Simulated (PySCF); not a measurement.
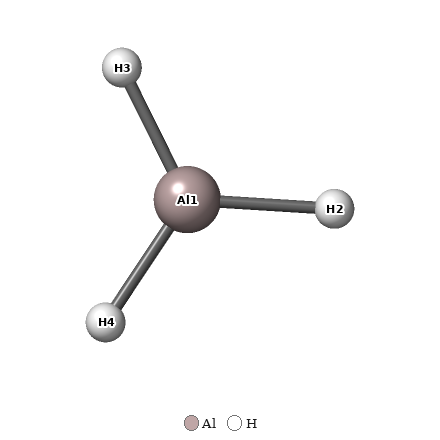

AlH₃, SMILES [AlH3], singlet. Vertical core-electron binding energies by ΔSCF (SCAN, pcX-2 on the ionised atom, pcseg-1 elsewhere, spin-free X2C; PySCF, at a GFN2-xTB geometry (no frequency check)), gas phase, against the vacuum level. One atom of each kind was ionised; within a panel, areas follow the number of like atoms and 2j + 1 (2p levels are split by first-order spin-orbit coupling, an approximation), Gaussians of 0.6 eV full width. Only the regions named are shown.

Predict the Al 2p photoelectron lines.

Answer.
| level | atoms | binding energy (eV) |
| --- | --- | --- |
| Al 2p1/2 | Al1 | 81.5 |
| Al 2p3/2 | Al1 | 80.9 |

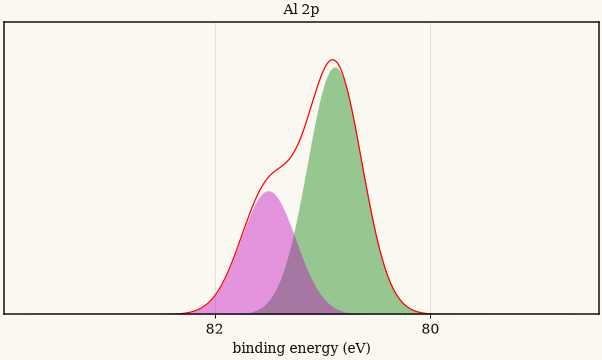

Caveats: the tight-binding geometry is rougher than a DFT one and adds to the error.

Cost: the PySCF run behind this (4 atoms in its input) needed 2.6 s (wall time) on one thread (processor not recorded).
